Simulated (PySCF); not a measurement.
# C₃H₉AsSi: core binding energies at several levels of theory, part 2 of 3

PySCF 2.14.0. Atoms count from 0. Earlier steps stand in the parts before.

**6. Core holes by ΔSCF: PBE, X2C**

The job: settings as JSON, then the geometry in Å.

```
{"job": {"kind": "xps", "xc": "PBE"}, "charge": 0, "multiplicity": 1}
As     2.389675     0.286137    -0.721284
Si     0.926860    -1.022199     0.620489
C     -0.782909    -0.272102     0.536938
C     -0.987893     1.210636     0.338159
C     -1.328535     0.264588    -0.764149
H      2.667039     1.272045     0.409109
H      3.582064    -0.583585    -0.339080
H      0.929857    -2.402413     0.039850
H      1.401752    -1.116588     2.036294
H     -1.519117    -0.760499     1.186740
H     -0.108053     1.851694     0.217010
H     -1.805205     1.687209     0.886068
H     -0.680478     0.247256    -1.646725
H     -2.383608     0.082489    -0.985415
```

Method: delta-SCF UKS PBE, pcX-2 on the ionised atom, pcseg-1 elsewhere, spin-free X2C.

What it wrote:

```text
ground state, core basis on atom 1 (Si), 174 functions
  cycle   1  E = -2664.29007972  |g| = 4.21e-01
  cycle   2  E = -2664.20363916  |g| = 7.06e-01
  cycle   3  E = -2664.34235501  |g| = 6.14e-02
  cycle   4  E = -2664.34343537  |g| = 2.03e-02
  cycle   5  E = -2664.34353251  |g| = 9.51e-03
  cycle   6  E = -2664.34356097  |g| = 2.42e-03
  cycle   7  E = -2664.34356243  |g| = 5.86e-04
  cycle   8  E = -2664.34356285  |g| = 1.10e-04
  E(ground) = -2664.34588108 Eh
hole in Si 1s of atom 1
  cycle   1  E = -2595.51918652  |g| = 4.42e+00
  cycle   2  E = -2594.93012178  |g| = 2.54e+00
  cycle   3  E = -2595.58061818  |g| = 1.16e+00
  cycle   4  E = -2596.43368610  |g| = 5.23e-01
  cycle   5  E = -2596.60675023  |g| = 1.81e-01
  cycle   6  E = -2596.61980732  |g| = 8.05e-02
  cycle   7  E = -2596.62299864  |g| = 1.88e-02
  cycle   8  E = -2596.62322250  |g| = 5.84e-03
  cycle   9  E = -2596.62324120  |g| = 1.18e-03
  cycle  10  E = -2596.62324507  |g| = 3.91e-04
  E(ion) = -2596.62553632 Eh   <S^2> = 0.7516   hole on atom = 1.000   binding energy = 1842.764 eV
hole in Si 2p of atom 1
  cycle   1  E = -2660.10522717  |g| = 1.24e+00
  cycle   2  E = -2659.47617645  |g| = 1.48e+00
  cycle   3  E = -2660.32053746  |g| = 4.15e-01
  cycle   4  E = -2660.43603724  |g| = 1.61e-01
  cycle   5  E = -2660.44989608  |g| = 7.07e-02
  cycle   6  E = -2660.45266674  |g| = 1.16e-02
  cycle   7  E = -2660.45273997  |g| = 3.10e-03
  cycle   8  E = -2660.45274622  |g| = 1.78e-03
  cycle   9  E = -2660.45274636  |g| = 2.63e-04
  E(ion) = -2660.45508710 Eh   <S^2> = 0.7526   hole on atom = 1.002   binding energy = 105.874 eV
  2p3/2 = 105.629 eV   2p1/2 = 106.254 eV
ground state, core basis on atom 2 (C), 163 functions
  cycle   1  E = -2664.27867313  |g| = 7.52e-02
  cycle   2  E = -2664.27835772  |g| = 4.04e-02
  cycle   3  E = -2664.27830155  |g| = 4.34e-02
  cycle   4  E = -2664.27885047  |g| = 4.75e-03
  cycle   5  E = -2664.27885793  |g| = 8.02e-04
  cycle   6  E = -2664.27885769  |g| = 1.24e-04
  E(ground) = -2664.28084003 Eh
hole in C 1s of atom 2
  cycle   1  E = -2653.06231122  |g| = 1.54e+00
  cycle   2  E = -2651.64898350  |g| = 2.28e+00
  cycle   3  E = -2653.56461919  |g| = 3.95e-01
  cycle   4  E = -2653.62151826  |g| = 1.78e-01
  cycle   5  E = -2653.63906813  |g| = 5.99e-02
  cycle   6  E = -2653.64142502  |g| = 6.29e-03
  cycle   7  E = -2653.64145320  |g| = 2.93e-03
  cycle   8  E = -2653.64145994  |g| = 6.77e-04
  cycle   9  E = -2653.64146009  |g| = 2.44e-04
  E(ion) = -2653.64350523 Eh   <S^2> = 0.7617   hole on atom = 1.000   binding energy = 289.457 eV
ground state, core basis on atom 3 (C), 163 functions
  cycle   1  E = -2664.27832431  |g| = 7.37e-02
  cycle   2  E = -2664.27815863  |g| = 3.25e-02
  cycle   3  E = -2664.27802923  |g| = 3.93e-02
  cycle   4  E = -2664.27840949  |g| = 2.38e-03
  cycle   5  E = -2664.27841021  |g| = 6.31e-04
  cycle   6  E = -2664.27841018  |g| = 1.24e-04
  E(ground) = -2664.28051548 Eh
hole in C 1s of atom 3
  cycle   1  E = -2653.05812216  |g| = 1.53e+00
  cycle   2  E = -2650.95091803  |g| = 2.43e+00
  cycle   3  E = -2653.51094878  |g| = 4.33e-01
  cycle   4  E = -2653.59481663  |g| = 2.10e-01
  cycle   5  E = -2653.61834140  |g| = 1.00e-01
  cycle   6  E = -2653.62418032  |g| = 2.12e-02
  cycle   7  E = -2653.62441444  |g| = 7.12e-03
  cycle   8  E = -2653.62444896  |g| = 1.59e-03
  cycle   9  E = -2653.62445212  |g| = 7.60e-04
  cycle  10  E = -2653.62445182  |g| = 3.76e-04
  E(ion) = -2653.62659716 Eh   <S^2> = 0.7612   hole on atom = 1.000   binding energy = 289.908 eV
```

Run time: 9.5 s. Hardware: 1 thread of AMD EPYC 9R45, shared host; peak memory 0.55 GiB.

The holes in one table. −ε is the ground-state orbital energy:

| hole | stands for | environment | ΔSCF (eV; 2p as the shell's mean) | −ε (eV) | ⟨S²⟩ |
| --- | --- | --- | --- | --- | --- |
| Si1s on Si1 | Si1 | silicon bonded to C, As, 2 H | 1842.76 | 1783.5 | 0.752 |
| Si2p on Si1 | Si1 | silicon bonded to C, As, 2 H | 105.84 | 94.1 | 0.753 |
| C1s on C2 | C2 | three-membered-ring carbon | 289.46 | 269.3 | 0.762 |
| C1s on C3 | C3, C4 | three-membered-ring carbon | 289.91 | 269.4 | 0.761 |

Each hole run stands for the others of its class of like atoms.

With the spin-orbit splitting: Si1 2p3/2 105.63, 2p1/2 106.25 eV. The table gives each 2p level as the mean over the whole 2p shell (two parts 2p3/2, one part 2p1/2), which differs a little from the single hole in the log.

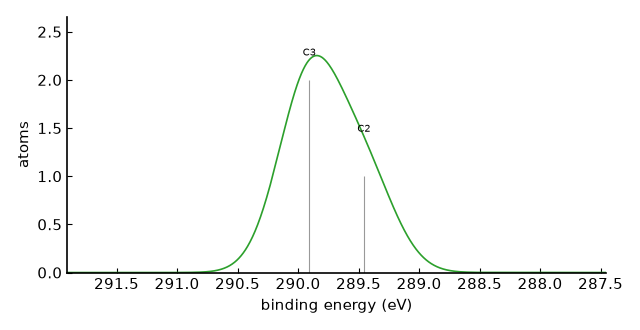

The C1s photoelectron lines, weighted by the number of atoms. Lines are broadened to a width of 0.60 eV (Gaussian).

**7. Core-electron binding energies: HF, X2C**

The job, as its differences from that of step 6:

```diff
@@ -1,2 +1,2 @@
-{"job": {"kind": "xps", "xc": "PBE"}, "charge": 0, "multiplicity": 1}
+{"job": {"kind": "xps", "xc": "HF"}, "charge": 0, "multiplicity": 1}
 As     2.389675     0.286137    -0.721284
```

With the program's defaults for keys left out, this is: delta-SCF UKS HF, pcX-2 on the ionised atom, pcseg-1 elsewhere, spin-free X2C.

What it wrote:

```text
ground state, core basis on atom 1 (Si), 174 functions
  cycle   1  E = -2661.74966394  |g| = 3.60e-01
  cycle   2  E = -2661.80357160  |g| = 1.19e-01
  cycle   3  E = -2661.80861199  |g| = 4.82e-02
  cycle   4  E = -2661.80946233  |g| = 8.15e-03
  cycle   5  E = -2661.80949402  |g| = 2.44e-03
  cycle   6  E = -2661.80949854  |g| = 6.26e-04
  cycle   7  E = -2661.80949892  |g| = 1.72e-04
  E(ground) = -2661.80949892 Eh
hole in Si 1s of atom 1
  cycle   1  E = -2592.86254648  |g| = 4.32e+00
  cycle   2  E = -2593.79020002  |g| = 1.05e+00
  cycle   3  E = -2593.92586119  |g| = 1.23e-01
  cycle   4  E = -2593.93247266  |g| = 3.31e-02
  cycle   5  E = -2593.93313969  |g| = 7.01e-03
  cycle   6  E = -2593.93320946  |g| = 3.34e-03
  cycle   7  E = -2593.93323142  |g| = 1.88e-03
  cycle   8  E = -2593.93324345  |g| = 9.68e-04
  cycle   9  E = -2593.93324771  |g| = 4.06e-04
  E(ion) = -2593.93324771 Eh   <S^2> = 0.7560   hole on atom = 1.000   binding energy = 1847.007 eV
hole in Si 2p of atom 1
  cycle   1  E = -2657.57474618  |g| = 1.21e+00
  cycle   2  E = -2657.85646896  |g| = 4.50e-01
  cycle   3  E = -2657.91097859  |g| = 4.64e-02
  cycle   4  E = -2657.91247192  |g| = 1.87e-02
  cycle   5  E = -2657.91283022  |g| = 7.79e-03
  cycle   6  E = -2657.91297699  |g| = 4.63e-03
  cycle   7  E = -2657.91304894  |g| = 2.60e-03
  cycle   8  E = -2657.91308354  |g| = 1.06e-03
  cycle   9  E = -2657.91308917  |g| = 4.25e-04
  E(ion) = -2657.91308917 Eh   <S^2> = 0.7725   hole on atom = 1.002   binding energy = 106.027 eV
  2p3/2 = 105.815 eV   2p1/2 = 106.409 eV
ground state, core basis on atom 2 (C), 163 functions
  cycle   1  E = -2661.74580594  |g| = 3.10e-02
  cycle   2  E = -2661.74594479  |g| = 6.34e-03
  cycle   3  E = -2661.74595554  |g| = 3.11e-03
  cycle   4  E = -2661.74595827  |g| = 4.48e-04
  E(ground) = -2661.74595827 Eh
hole in C 1s of atom 2
  cycle   1  E = -2650.51372735  |g| = 1.51e+00
  cycle   2  E = -2650.81993445  |g| = 8.85e-01
  cycle   3  E = -2651.08547531  |g| = 1.22e-01
  cycle   4  E = -2651.09210589  |g| = 2.38e-02
  cycle   5  E = -2651.09275195  |g| = 1.44e-02
  cycle   6  E = -2651.09312572  |g| = 8.48e-03
  cycle   7  E = -2651.09332684  |g| = 2.75e-03
  cycle   8  E = -2651.09334598  |g| = 7.89e-04
  cycle   9  E = -2651.09334719  |g| = 3.32e-04
  E(ion) = -2651.09334719 Eh   <S^2> = 0.7912   hole on atom = 1.000   binding energy = 289.872 eV
ground state, core basis on atom 3 (C), 163 functions
  cycle   1  E = -2661.74385369  |g| = 2.78e-02
  cycle   2  E = -2661.74394500  |g| = 6.20e-03
  cycle   3  E = -2661.74395417  |g| = 2.87e-03
  cycle   4  E = -2661.74395634  |g| = 3.66e-04
  E(ground) = -2661.74395634 Eh
hole in C 1s of atom 3
  cycle   1  E = -2650.49975435  |g| = 1.50e+00
  cycle   2  E = -2650.83386367  |g| = 8.28e-01
  cycle   3  E = -2651.06058908  |g| = 1.14e-01
  cycle   4  E = -2651.06641251  |g| = 2.37e-02
  cycle   5  E = -2651.06709166  |g| = 1.49e-02
  cycle   6  E = -2651.06749130  |g| = 8.71e-03
  cycle   7  E = -2651.06769491  |g| = 3.01e-03
  cycle   8  E = -2651.06771800  |g| = 8.64e-04
  cycle   9  E = -2651.06771947  |g| = 3.34e-04
  E(ion) = -2651.06771947 Eh   <S^2> = 0.7914   hole on atom = 1.000   binding energy = 290.515 eV
```

Wall time 13 s (1 thread of AMD EPYC 9R45, shared host); peak memory 0.65 GiB.

Binding energies by hole, beside the orbital energy of the ground state; the difference holds orbital relaxation and, for a density functional, its self-interaction error:

```
       hole  stands for                   environment  ΔSCF (eV; 2p as the shell's mean)  −ε (eV)   ⟨S²⟩
Si1s on Si1         Si1  silicon bonded to C, As, 2 H                            1847.01   1876.1  0.756
Si2p on Si1         Si1  silicon bonded to C, As, 2 H                             106.01    115.2  0.772
  C1s on C2          C2    three-membered-ring carbon                             289.87    305.6  0.791
  C1s on C3      C3, C4    three-membered-ring carbon                             290.52    306.0  0.791
```

Each hole run stands for the others of its class of like atoms.

With the spin-orbit splitting: Si1 2p3/2 105.82, 2p1/2 106.41 eV. The table gives each 2p level as the mean over the whole 2p shell (two parts 2p3/2, one part 2p1/2), which differs a little from the single hole in the log.

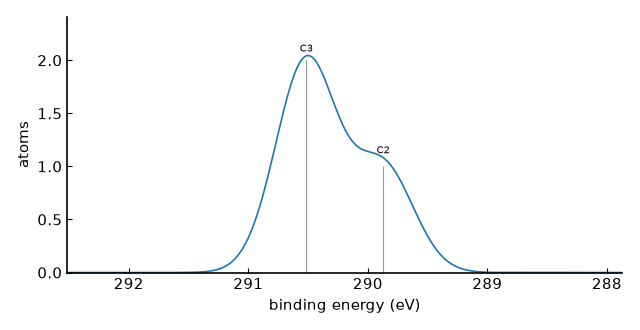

The C1s photoelectron lines, weighted by the number of atoms. Lines are broadened to a width of 0.60 eV (Gaussian).

**8. X-ray photoelectron lines: SCAN, X2C**

The job, as its differences from that of step 7:

```diff
@@ -1,2 +1,2 @@
-{"job": {"kind": "xps", "xc": "HF"}, "charge": 0, "multiplicity": 1}
+{"job": {"kind": "xps", "basis": "pcX-1"}, "charge": 0, "multiplicity": 1}
 As     2.389675     0.286137    -0.721284
```

Method: delta-SCF UKS SCAN, pcX-1 on the ionised atom, pcseg-1 elsewhere, spin-free X2C.

What it wrote:

```text
ground state, core basis on atom 1 (Si), 154 functions
  cycle   1  E = -2665.15828330  |g| = 4.06e-01
  cycle   2  E = -2665.10634827  |g| = 5.92e-01
  cycle   3  E = -2665.20567489  |g| = 4.44e-02
  cycle   4  E = -2665.20623530  |g| = 1.58e-02
  cycle   5  E = -2665.20630188  |g| = 7.41e-03
  cycle   6  E = -2665.20631822  |g| = 1.84e-03
  cycle   7  E = -2665.20632090  |g| = 5.89e-04
  cycle   8  E = -2665.20631878  |g| = 1.16e-04
  E(ground) = -2665.10269985 Eh
hole in Si 1s of atom 1
  cycle   1  E = -2596.28080526  |g| = 4.35e+00
  cycle   2  E = -2596.18365471  |g| = 2.19e+00
  cycle   3  E = -2596.71105854  |g| = 9.21e-01
  cycle   4  E = -2597.26232552  |g| = 3.52e-01
  cycle   5  E = -2597.34726178  |g| = 9.87e-02
  cycle   6  E = -2597.35132417  |g| = 4.77e-02
  cycle   7  E = -2597.35256852  |g| = 9.40e-03
  cycle   8  E = -2597.35261880  |g| = 3.84e-03
  cycle   9  E = -2597.35262374  |g| = 1.17e-03
  cycle  10  E = -2597.35262454  |g| = 2.18e-04
  E(ion) = -2597.25741965 Eh   <S^2> = 0.7525   hole on atom = 1.000   binding energy = 1846.164 eV
hole in Si 2p of atom 1
  cycle   1  E = -2660.93655025  |g| = 1.23e+00
  cycle   2  E = -2660.60818208  |g| = 1.22e+00
  cycle   3  E = -2661.18149312  |g| = 3.45e-01
  cycle   4  E = -2661.26529912  |g| = 1.09e-01
  cycle   5  E = -2661.27205428  |g| = 4.29e-02
  cycle   6  E = -2661.27310809  |g| = 7.48e-03
  cycle   7  E = -2661.27314329  |g| = 2.54e-03
  cycle   8  E = -2661.27314624  |g| = 1.14e-03
  cycle   9  E = -2661.27314967  |g| = 2.26e-04
  E(ion) = -2661.18127168 Eh   <S^2> = 0.7532   hole on atom = 1.002   binding energy = 106.707 eV
  2p3/2 = 106.475 eV   2p1/2 = 107.096 eV
ground state, core basis on atom 2 (C), 142 functions
  cycle   1  E = -2665.10765481  |g| = 4.42e-02
  cycle   2  E = -2665.10733802  |g| = 5.24e-02
  cycle   3  E = -2665.10815367  |g| = 6.96e-03
  cycle   4  E = -2665.10816358  |g| = 3.19e-03
  cycle   5  E = -2665.10816975  |g| = 8.41e-04
  cycle   6  E = -2665.10817098  |g| = 1.18e-04
  E(ground) = -2665.04669047 Eh
hole in C 1s of atom 2
  cycle   1  E = -2653.86047141  |g| = 1.52e+00
  cycle   2  E = -2652.90698685  |g| = 1.98e+00
  cycle   3  E = -2654.37426868  |g| = 3.88e-01
  cycle   4  E = -2654.43377814  |g| = 1.28e-01
  cycle   5  E = -2654.44217334  |g| = 5.01e-02
  cycle   6  E = -2654.44375845  |g| = 6.54e-03
  cycle   7  E = -2654.44379485  |g| = 3.59e-03
  cycle   8  E = -2654.44380785  |g| = 1.62e-03
  cycle   9  E = -2654.44381326  |g| = 6.58e-04
  cycle  10  E = -2654.44381380  |g| = 2.95e-04
  E(ion) = -2654.38117863 Eh   <S^2> = 0.7710   hole on atom = 1.000   binding energy = 290.223 eV
ground state, core basis on atom 3 (C), 142 functions
  cycle   1  E = -2665.10821176  |g| = 4.37e-02
  cycle   2  E = -2665.10762663  |g| = 6.33e-02
  cycle   3  E = -2665.10862882  |g| = 4.22e-03
  cycle   4  E = -2665.10863364  |g| = 2.65e-03
  cycle   5  E = -2665.10863498  |g| = 5.84e-04
  cycle   6  E = -2665.10863677  |g| = 1.01e-04
  E(ground) = -2665.04697270 Eh
hole in C 1s of atom 3
  cycle   1  E = -2653.85502064  |g| = 1.51e+00
  cycle   2  E = -2653.05702915  |g| = 1.89e+00
  cycle   3  E = -2654.37094912  |g| = 3.54e-01
  cycle   4  E = -2654.42079584  |g| = 9.44e-02
  cycle   5  E = -2654.42495115  |g| = 4.51e-02
  cycle   6  E = -2654.42622943  |g| = 8.61e-03
  cycle   7  E = -2654.42626456  |g| = 4.66e-03
  cycle   8  E = -2654.42628560  |g| = 1.79e-03
  cycle   9  E = -2654.42628559  |g| = 7.58e-04
  cycle  10  E = -2654.42628749  |g| = 4.03e-04
  E(ion) = -2654.36366167 Eh   <S^2> = 0.7697   hole on atom = 1.000   binding energy = 290.708 eV
```

It took 12 s on 1 thread of AMD EPYC 9R45, shared host; peak memory 0.47 GiB.

The holes in one table. −ε is the ground-state orbital energy:

```csv
hole,stands for,environment,ΔSCF (eV; 2p as the shell's mean),−ε (eV),⟨S²⟩
Si1s on Si1,Si1,"silicon bonded to C, As, 2 H",1846.16,1793.4,0.753
Si2p on Si1,Si1,"silicon bonded to C, As, 2 H",106.68,96.2,0.753
C1s on C2,C2,three-membered-ring carbon,290.22,273.7,0.771
C1s on C3,"C3, C4",three-membered-ring carbon,290.71,273.9,0.770
```

Each hole run stands for the others of its class of like atoms.

With the spin-orbit splitting: Si1 2p3/2 106.48, 2p1/2 107.10 eV. The table gives each 2p level as the mean over the whole 2p shell (two parts 2p3/2, one part 2p1/2), which differs a little from the single hole in the log.

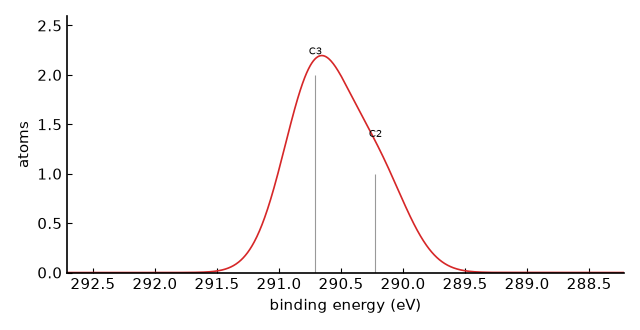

The C1s photoelectron lines, weighted by the number of atoms. Lines are broadened to a width of 0.60 eV (Gaussian).

**9. Core-electron binding energies: SCAN, X2C**

The job, as its differences from that of step 8:

```diff
@@ -1,2 +1,2 @@
-{"job": {"kind": "xps", "basis": "pcX-1"}, "charge": 0, "multiplicity": 1}
+{"job": {"kind": "xps", "basis": "def2-TZVP"}, "charge": 0, "multiplicity": 1}
 As     2.389675     0.286137    -0.721284
```

With the program's defaults for keys left out, this is: delta-SCF UKS SCAN, def2-TZVP on the ionised atom, pcseg-1 elsewhere, spin-free X2C.

What it wrote:

```text
ground state, core basis on atom 1 (Si), 151 functions
  cycle   1  E = -2665.10473678  |g| = 4.07e-01
  cycle   2  E = -2665.05181509  |g| = 5.95e-01
  cycle   3  E = -2665.15215240  |g| = 4.80e-02
  cycle   4  E = -2665.15282749  |g| = 1.54e-02
  cycle   5  E = -2665.15289710  |g| = 7.10e-03
  cycle   6  E = -2665.15291130  |g| = 1.98e-03
  cycle   7  E = -2665.15291339  |g| = 6.77e-04
  cycle   8  E = -2665.15291192  |g| = 1.37e-04
  E(ground) = -2665.05018914 Eh
hole in Si 1s of atom 1
  cycle   1  E = -2596.20854237  |g| = 2.95e+00
  cycle   2  E = -2595.96948168  |g| = 1.85e+00
  cycle   3  E = -2596.60859361  |g| = 8.21e-01
  cycle   4  E = -2597.12245437  |g| = 2.30e-01
  cycle   5  E = -2597.15573602  |g| = 9.16e-02
  cycle   6  E = -2597.16021481  |g| = 2.47e-02
  cycle   7  E = -2597.16054548  |g| = 7.42e-03
  cycle   8  E = -2597.16057373  |g| = 2.74e-03
  cycle   9  E = -2597.16057757  |g| = 6.91e-04
  cycle  10  E = -2597.16057785  |g| = 2.52e-04
  E(ion) = -2597.06574441 Eh   <S^2> = 0.7524   hole on atom = 1.000   binding energy = 1849.951 eV
hole in Si 2p of atom 1
  cycle   1  E = -2660.88242049  |g| = 1.19e+00
  cycle   2  E = -2660.47726475  |g| = 1.21e+00
  cycle   3  E = -2661.09971659  |g| = 3.85e-01
  cycle   4  E = -2661.20748294  |g| = 1.07e-01
  cycle   5  E = -2661.21359409  |g| = 4.77e-02
  cycle   6  E = -2661.21491159  |g| = 7.90e-03
  cycle   7  E = -2661.21495091  |g| = 1.80e-03
  cycle   8  E = -2661.21495219  |g| = 1.13e-03
  cycle   9  E = -2661.21495070  |g| = 2.36e-04
  E(ion) = -2661.12478887 Eh   <S^2> = 0.7530   hole on atom = 1.003   binding energy = 106.816 eV
  2p3/2 = 106.590 eV   2p1/2 = 107.201 eV
ground state, core basis on atom 2 (C), 149 functions
  cycle   1  E = -2665.12880281  |g| = 2.23e-02
  cycle   2  E = -2665.12878424  |g| = 2.21e-02
  cycle   3  E = -2665.12893552  |g| = 3.77e-03
  cycle   4  E = -2665.12893896  |g| = 7.83e-04
  cycle   5  E = -2665.12893955  |g| = 4.39e-04
  E(ground) = -2665.06780012 Eh
hole in C 1s of atom 2
  cycle   1  E = -2653.87993161  |g| = 1.48e+00
  cycle   2  E = -2652.93812665  |g| = 1.86e+00
  cycle   3  E = -2654.35407809  |g| = 4.41e-01
  cycle   4  E = -2654.43939608  |g| = 1.25e-01
  cycle   5  E = -2654.44779374  |g| = 5.13e-02
  cycle   6  E = -2654.44945884  |g| = 7.59e-03
  cycle   7  E = -2654.44950211  |g| = 3.78e-03
  cycle   8  E = -2654.44951641  |g| = 1.93e-03
  cycle   9  E = -2654.44951914  |g| = 6.74e-04
  cycle  10  E = -2654.44952102  |g| = 3.56e-04
  E(ion) = -2654.38683351 Eh   <S^2> = 0.7705   hole on atom = 1.000   binding energy = 290.644 eV
ground state, core basis on atom 3 (C), 149 functions
  cycle   1  E = -2665.12824055  |g| = 1.79e-02
  cycle   2  E = -2665.12816202  |g| = 2.45e-02
  cycle   3  E = -2665.12831673  |g| = 2.73e-03
  cycle   4  E = -2665.12832086  |g| = 9.97e-04
  cycle   5  E = -2665.12832172  |g| = 4.12e-04
  E(ground) = -2665.06714108 Eh
hole in C 1s of atom 3
  cycle   1  E = -2653.87417364  |g| = 1.48e+00
  cycle   2  E = -2653.09116728  |g| = 1.76e+00
  cycle   3  E = -2654.35516472  |g| = 4.02e-01
  cycle   4  E = -2654.42633138  |g| = 9.19e-02
  cycle   5  E = -2654.43067383  |g| = 4.43e-02
  cycle   6  E = -2654.43192954  |g| = 9.10e-03
  cycle   7  E = -2654.43197401  |g| = 4.68e-03
  cycle   8  E = -2654.43199083  |g| = 2.25e-03
  cycle   9  E = -2654.43199593  |g| = 7.91e-04
  cycle  10  E = -2654.43199455  |g| = 5.01e-04
  cycle  11  E = -2654.43199381  |g| = 7.76e-05
  E(ion) = -2654.36935985 Eh   <S^2> = 0.7692   hole on atom = 1.000   binding energy = 291.101 eV
```

It took 13 s on 1 thread of AMD EPYC 9R45, shared host; peak memory 0.49 GiB.

Binding energies by hole, beside the orbital energy of the ground state; the difference holds orbital relaxation and, for a density functional, its self-interaction error:

```csv
hole,stands for,environment,ΔSCF (eV; 2p as the shell's mean),−ε (eV),⟨S²⟩
Si1s on Si1,Si1,"silicon bonded to C, As, 2 H",1849.95,1794.3,0.752
Si2p on Si1,Si1,"silicon bonded to C, As, 2 H",106.79,96.2,0.753
C1s on C2,C2,three-membered-ring carbon,290.64,273.7,0.770
C1s on C3,"C3, C4",three-membered-ring carbon,291.10,273.9,0.769
```

Each hole run stands for the others of its class of like atoms.

With the spin-orbit splitting: Si1 2p3/2 106.59, 2p1/2 107.20 eV. The table gives each 2p level as the mean over the whole 2p shell (two parts 2p3/2, one part 2p1/2), which differs a little from the single hole in the log.

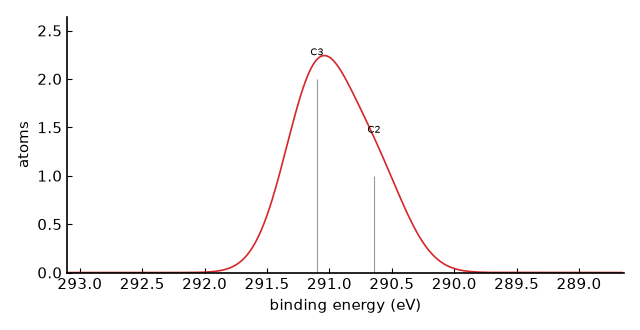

The C1s photoelectron lines, weighted by the number of atoms. Lines are broadened to a width of 0.60 eV (Gaussian).

(Part 2 of 3 ends here.)
